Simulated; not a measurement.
InI (indium iodide (ini)): the energy, rung by rung

The species is InI (2 atoms), meant as a singlet with charge 0. SMILES: `[In][I]`. The shape comes from GFN2-xTB, which is rough for such elements, and wasn't checked as a minimum.

```xyz
2

In    0.0000    0.0000    0.0000
I     0.0000    0.0000    2.7892
```

Quantity: the energy change with the In1–I2 bond stretched from 2.789 to 4.184 Å, in eV. The values are calculated.

```tsv
level	kind	program	value (eV)	less CCSDT/STO-3G	CPU time (all runs)
SVWN5/STO-3G (restricted)	LDA	unnamed code	3.44	-0.02	4 s
BLYP/STO-3G (restricted)	GGA	unnamed code	3.06	-0.40	5.9 s
revPBE/STO-3G (restricted)	GGA	unnamed code	3.10	-0.36	6 s
B3LYP/STO-3G (restricted)	global hybrid	unnamed code	3.27	-0.19	6.7 s
HSE06/STO-3G (restricted)	range-separated hybrid	unnamed code	3.39	-0.07	7.4 s
B2PLYP/STO-3G (restricted)	double hybrid	unnamed code	3.36	-0.10	9 s
RPA@PBE/STO-3G (restricted)	RPA	unnamed code	2.89	-0.57	9.3 s
MP2/STO-3G (restricted)	perturbation theory	unnamed code	3.52	+0.06	2.9 s
BCCD(T)/STO-3G (restricted)	coupled cluster or CI	unnamed code	3.46	0.00	3.4 s
CCSDT/STO-3G (restricted)	coupled cluster or CI	unnamed code	3.46	0.00	4.5 s
```

CCSDT/STO-3G (restricted) is the highest level here, not the true value. Its T1 diagnostic reaches 0.021, a sign that one reference may not serve. All-electron rows without a relativistic Hamiltonian named are non-relativistic. The first shape isn't each level's own minimum. The values span 2.89 to 3.52 eV. All rows use very small basis sets, so none should be taken for the real molecule's value. In the correlated wave-function rows the outer d shell of I, In is correlated, in sets not made for it. In so small a basis fixed costs decide the times, and correlated methods can beat functionals. CPU times are rough (shared hosts).

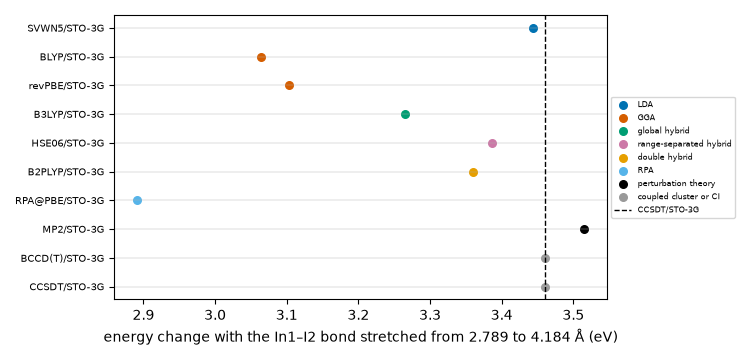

The values of the table, level by level.

Hardware used for the timed runs behind this: one thread of Arm Neoverse V1. The machines were shared, and the program was a development build.
